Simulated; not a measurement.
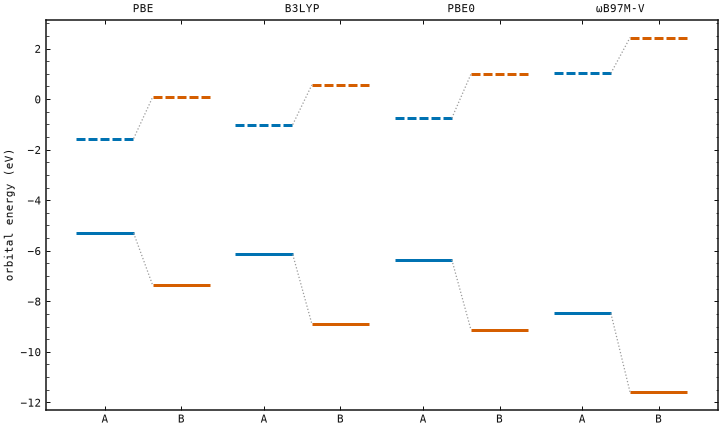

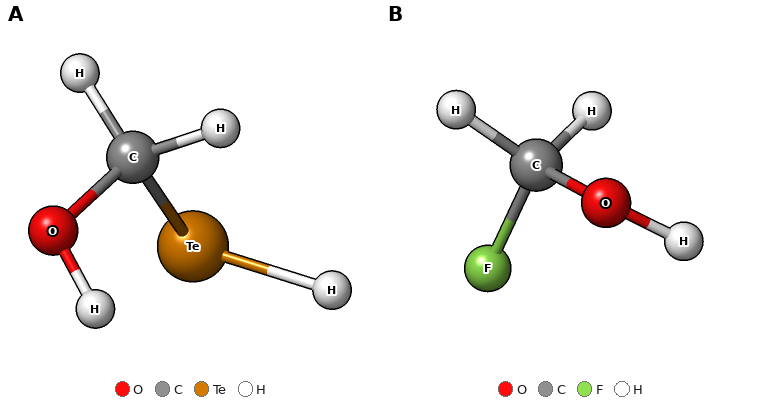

One change: A, CH₄OTe (SMILES OC[TeH]), becomes B, CH₃FO (SMILES OCF). TeH on C is replaced by F. HOMO (solid) and LUMO (dashed) computed in def2-TZVPP at PBE0-D4/def2-TZVP geometries, both minima by their frequencies, gas phase. Empty levels above zero depend strongly on the basis.

Q: What does the change do to HOMO and LUMO?

A: PBE: the HOMO falls by 2.07 eV, the LUMO rises by 1.65 eV, and the separation goes from 3.74 to 7.46 eV. B3LYP: the HOMO falls by 2.74 eV, the LUMO rises by 1.57 eV, and the separation goes from 5.14 to 9.45 eV. PBE0: the HOMO falls by 2.77 eV, the LUMO rises by 1.74 eV, and the separation goes from 5.60 to 10.11 eV. ωB97M-V: the HOMO falls by 3.11 eV, the LUMO rises by 1.41 eV, and the separation goes from 9.51 to 14.02 eV.

Q: Do the functionals agree on the effect?

A: They agree on the direction for both levels; the HOMO shift lies between −3.11 and −2.07 eV and the LUMO shift between 1.41 and 1.74 eV, while the separations themselves differ by up to 6.6 eV between functionals.

Caveats: core potentials past krypton; spin-orbit coupling is left out, and with Te it can shift these values.
